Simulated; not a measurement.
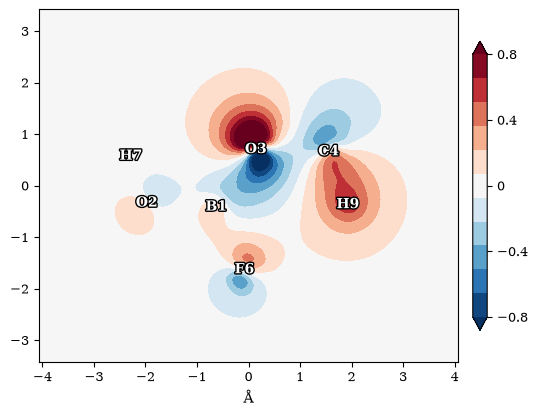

CH4BFO2. The HOMO−1 on the plane of atoms B1, O3 and C4 (values in Å⁻³ᐟ²; the overall sign is arbitrary).

The reactant side of a reaction path; geometry: PBE0-D4/def2-TZVP.

Computed with an electronic-structure code, RKS PBE0-D4/def2-TZVPP.

Input file:

```
crystal:
  periodic: [false, false, false]
  atoms:
    - {symbol: B, position_ang: [0.192946, -1.042680, -0.179209]}
    - {symbol: O, position_ang: [0.966821, -1.905391, -0.880881]}
    - {symbol: O, position_ang: [0.344180, 0.296348, -0.310314]}
    - {symbol: C, position_ang: [-0.445049, 1.225373, 0.407298]}
    - {symbol: H, position_ang: [0.209537, 1.843351, 1.024846]}
    - {symbol: F, position_ang: [-0.719351, -1.562977, 0.641619]}
    - {symbol: H, position_ang: [1.594618, -1.448929, -1.445483]}
    - {symbol: H, position_ang: [-0.967375, 1.867964, -0.303863]}
    - {symbol: H, position_ang: [-1.176328, 0.726841, 1.045987]}
basis:
  gaussian: {orbitals: def2-TZVPP}
hamiltonian: {xc: pbe0, dispersion: d4}
output: {orbitals: {seedname: orbitals}}
```

Launched as:

```sh
dft run in.yaml --threads 4 --pin off --events-out ev --progress --plain --max-ram 9574MiB
```

Question: Describe this orbital and give its energy.

Answer: Its weight (Hirshfeld) is mainly on O3 (about 50 %), C4 (about 20 %) and H9 (about 15 %). Its energy is −9.68 eV.

The PBE0-D4/def2-TZVPP run behind this (9 atoms in its input) took 2 s on 4 threads of Arm Neoverse V1. The host was shared, so the time is rough. The program was a development build.
